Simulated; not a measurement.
**Single-point calculation, with input and output: TiO₂**

- system: TiO₂ (P4₂/mnm, 6 atoms in the cell)
- method: DFT, PBE, PAW with the program's default frozen-core files, scalar-relativistic, no spin polarisation

Its volume is 0.80 times that of the source entry. It belongs to a series of runs on one base structure; here: volume scaled by 0.8, to set the pressure. Figures and captions count atoms from 1; the log counts them from 0 in places.

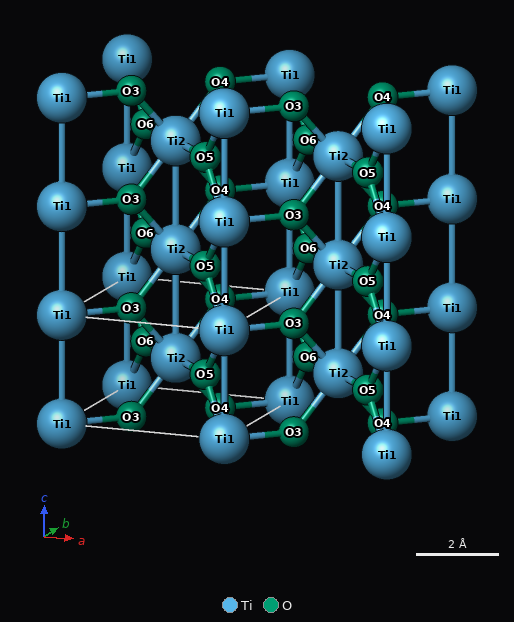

Fig. 1: The structure (ball-and-stick view of the cell of the calculation, repeated 2 × 1 × 3, seen slightly off an axis; atoms are numbered from 1 in the order of the input). An atom can appear more than once, as a periodic image. Near neighbours in the periodic cell (some may lie outside the picture): Ti has 6 O at 1.82 to 1.86 Å and 2 Ti at 2.75 Å; O has 3 Ti at 1.82 to 1.86 Å.

### Input file
```yaml
crystal:
  lattice:
    - [4.310339326, 0.0, 0.0]
    - [0.0, 4.310339326, 0.0]
    - [0.0, 0.0, 2.7515226113]
  atoms:
    - { symbol: Ti, position: [0.0, 0.0, 0.0] }
    - { symbol: Ti, position: [0.5, 0.5, 0.5] }
    - { symbol: O, position: [0.3051263873, 0.3051263873, 0.0] }
    - { symbol: O, position: [0.6948736127, 0.6948736127, 0.0] }
    - { symbol: O, position: [0.8051263873, 0.1948736127, 0.5] }
    - { symbol: O, position: [0.1948736127, 0.8051263873, 0.5] }
kpoints:
  mp_grid: { grid: [8, 8, 11] }
scf:
  occupations: { method: fermi_dirac, width: 0.1 }
hamiltonian:
  xc: pbe
  pseudopotentials: { kind: paw }
output:
  forces: true
  stress: true
  eigenvalues: true
```

Command:
```bash
dft run input.yaml --threads 2 --pin off --max-ram 5120MiB --backend cpu --events-out ev --progress --plain --runs-dir out
```

### Output
```
Engine: dft, x86_64-unknown-linux-gnu
Pseudopotentials: kind: paw
Pseudopotential: Ti, paw, valence charge 12, recommended cutoff 420 eV (normal), Ti.paw
Pseudopotential: O, paw, valence charge 6, recommended cutoff 420 eV (normal), O.paw
Functional definition: PBE
  parameter kappa = 0.804
  parameter beta = 0.06672455060314922
  exchange = pbe_x(kappa = kappa, mu = beta*pi^2/3)
  correlation = pbe_c(beta = beta)
Crystal: 6 atoms, lattice volume = 51.121 Å³
Basis set: ecut = 420 eV, 1001 PW (Γ), exchange–correlation on 60×60×40 points (8 copies of the dense FFT grid, shifted against one another)
Bands: 30, of which v1, the nominal top of the filled ones, is band 24 counted from 1 (23 counted from 0)
Symmetry: 16 space group operations
Space group: P42/mnm (ITA 136), of the structure as read, at distance tolerance 3.7e-5 Å
k-points: 90 of 704
Non-local potential: Ti, projectors of the file, l = 0: 3, l = 1: 2, l = 2: 3, l = 3: 1
Non-local potential: O, projectors of the file, l = 0: 2, l = 1: 2, l = 2: 1
PAW form: soft (Blöchl's): semilocal exchange-correlation on the pseudo side does not see the compensation charge
PAW one-centre angular grid: Ti, 590 points (default); XC on 64 Gauss nodes
PAW one-centre angular grid: O, 110 points (default); XC on 64 Gauss nodes
Initial density: superposition of atomic densities (neutral atoms: chi_scale 0, normalization atom), corrected by the library's trained network
Initial wavefunctions: pseudopotential atomic-orbital guess
Functional: x = pbe(κ = 0.804, μ = 0.2195149727645171), c = pbe(β = 0.06672455060314922)
SCF iter   1: F=—  HF=-7274.628302 eV  |F-HF|=—  |Δ(HF+E_count)|=         —  Δρ=3.76e-3  dr2=3.20e-3  ethr=1.77e-3  ⟨swp⟩=5.0  Hψ=10939  notcnv=0
preconditioner: auto → none  [insulator: Δε(μ)=2.442 eV  Ē_g=17.851 eV  σ=0.100 eV  W_gap=1.00  n_scr=10 (ndim 8)  ℏωp=34.4 eV  f_vac=0.000  D(μ)=0.00/eV (n_scr^D=0)  ε∞_Penn≈4.7]
SCF iter   2: F=—  HF=-7274.628689 eV  |F-HF|=—  |Δ(HF+E_count)|=   3.87e-4  Δρ=1.51e-3  dr2=4.02e-4  ethr=6.66e-6  ⟨swp⟩=2.4  Hψ=4793  notcnv=0
SCF iter   3: F=—  HF=-7274.629169 eV  |F-HF|=—  |Δ(HF+E_count)|=   4.80e-4  Δρ=3.13e-4  dr2=1.50e-5  ethr=8.38e-7  ⟨swp⟩=2.1  Hψ=4608  notcnv=0
SCF iter   4: F=—  HF=-7274.628931 eV  |F-HF|=—  |Δ(HF+E_count)|=   2.38e-4  Δρ=6.96e-5  dr2=7.02e-7  ethr=3.13e-8  ⟨swp⟩=2.0  Hψ=4143  notcnv=0
iter 5 did not close the SCF: its close was put off for the readings that it lacked (scf_convergence_deferred on its scf_iter line)
SCF iter   5: F=-7274.628933 eV  HF=-7274.628933 eV  |F-HF|=2.10e-8  |Δ(HF+E_count)|=   1.92e-6  Δρ=7.08e-6  dr2=1.07e-8  ethr=1.46e-9  ⟨swp⟩=2.0  Hψ=4130  notcnv=0
SCF iter   6: F=-7274.628933 eV  HF=-7274.628933 eV  |F-HF|=6.55e-10  |Δ(HF+E_count)|=   2.55e-8  Δρ=1.13e-6  dr2=2.86e-10  ethr=2.23e-11  ⟨swp⟩=2.2  Hψ=8574  notcnv=0
SCF 1 converged in 6 iterations: F = -7274.628933 eV  dr2 = 2.86e-10
  greatest PAW one-centre occupation: 0.999 electrons in one spin orbital (limit 2), on the Ti atom at site 1 (counted from 0), in its partial waves of l = 0
SCF converged after 6 iterations
Free energy (F): -7274.628933 eV
Harris-Foulkes:  -7274.628933 eV  (|F-HF|=6.55e-10)
Internal energy: -7274.628932 eV  (E = F + TS)
E sigma→0 (E₀):  -7274.628932 eV
Entropy (-TS):   -0.000001 eV (-0.000 meV/atom)
Fermi energy:    13.444932 eV
--- Per-component energies (eV) ---
  E_band       = -242.776625
  E_kinetic    = 1284.119472
  E_local      = -2771.963073  (includes V_loc(G=0)·N_el)
  E_nonlocal   = 199.843931
  E_hartree    = 1082.192937
  E_xc         = -500.900454
  E_vxc        = -635.240591  (∫ρ·V_xc dr)
  E_paw        = -2728.312936  (= ΣΔE_a)
  E_vpaw       = -483.931935  (= ΣTr[D̂ρ^β])
  E_aug_tail   = 0.010112  (compensation charges beyond the density's cutoff)
  E_ewald      = -3839.618923
  E_smearing   = -0.000001  (= −TS)
  E_closure    = 0.000000  (closes the sum)
  Σ components = -7274.628933   (vs F -7274.628933, Δ=0.00e0)
--- Forces (eV/Å), atoms counted from 1 ---
  atom   1  Ti     0.00000000    -0.00000000     0.00000000
  atom   2  Ti     0.00000000     0.00000000     0.00000000
  atom   3  O     -1.08340216    -1.08340216     0.00000000
  atom   4  O      1.08340216     1.08340216     0.00000000
  atom   5  O     -1.08340216     1.08340216     0.00000000
  atom   6  O      1.08340216    -1.08340216     0.00000000
  max |Σ_I F_I| component: 2.22e-16 eV/Å
--- Stress (GPa, compression-positive) ---
       73.708892       0.000000       0.000000
        0.000000      73.708892       0.000000
        0.000000       0.000000      96.789872
  P = ⅓ Tr σ = 81.4026 GPa (814.026 kbar)
--- Band table (eV; the first three rows and the last of 90) ---
  k-point 0: bands = ["-43.7841", "-43.7352", "-20.4163", "-20.4163", "-20.0214", "-20.0214", "-19.9158", "-19.8336", "-6.8157", "-5.4084", "-3.9406", "-3.9406", "5.6755", "5.8303", "5.9665", "7.7318", "7.7318", "9.4367", "9.4367", "10.3295", "11.7384", "11.8897", "11.8897", "12.2920", "14.7168", "15.2081", "15.4771", "15.6128", "15.6128", "18.4038"]
  k-point 1: bands = ["-43.7748", "-43.7278", "-20.3943", "-20.3943", "-20.0170", "-20.0170", "-19.9996", "-19.9228", "-6.6730", "-5.3065", "-4.0324", "-4.0324", "5.8428", "5.9695", "6.0846", "7.6098", "7.6098", "9.6568", "9.6568", "9.9983", "11.2885", "11.6987", "11.6987", "12.2434", "15.0316", "15.3276", "15.3866", "15.7478", "15.7478", "18.3101"]
  k-point 2: bands = ["-43.7494", "-43.7080", "-20.3338", "-20.3338", "-20.2184", "-20.1557", "-20.0065", "-20.0065", "-6.2835", "-5.0438", "-4.2762", "-4.2762", "6.3040", "6.3472", "6.4348", "7.4401", "7.4401", "9.2302", "10.0637", "10.0637", "10.3389", "11.2196", "11.2196", "12.0285", "15.2187", "15.5677", "15.6492", "16.0942", "16.0942", "18.0361"]
  k-point 89: bands = ["-43.6546", "-43.6546", "-20.8614", "-20.8614", "-20.1051", "-20.1051", "-20.0120", "-20.0120", "-5.1792", "-5.1792", "-4.4300", "-4.4300", "6.5273", "6.5273", "7.2970", "7.2970", "8.2873", "8.2873", "9.3887", "9.3887", "10.6254", "10.6254", "11.6725", "11.6725", "15.6454", "15.6454", "16.4399", "16.4399", "16.6735", "16.6735"]
```

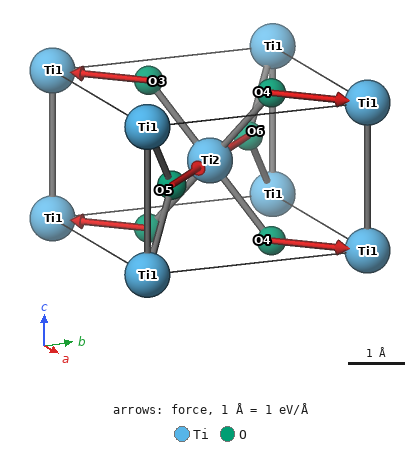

Fig. 2: Forces on the atoms as red arrows (ball-and-stick view of the cell of the calculation, seen slightly off an axis; atoms are numbered from 1 in the order of the input). The largest act on all 4 O atoms (1.53 eV/Å). The geometry is not a stationary point of this energy.

### Results in brief

| quantity | value |
| --- | --- |
| outcome | converged |
| space group (tolerance 0.01 Å) | P4₂/mnm (136) |
| electrons treated | 48 |
| free energy | −7274.6289 eV |
| Fermi energy | 13.445 eV |
| pressure | 81.40 GPa |
| largest force (length of the vector) | 1.532 eV/Å |
| hardware | 2 threads of AMD EPYC (Zen 3), 32 GiB of memory available, shared host |
| wall time | 2.7 s (CPU time 5.2 s) |
| peak memory | 0.45 GiB |

### Notes

The cell is under a pressure of 81 GPa at this level, so it is not at its equilibrium volume.
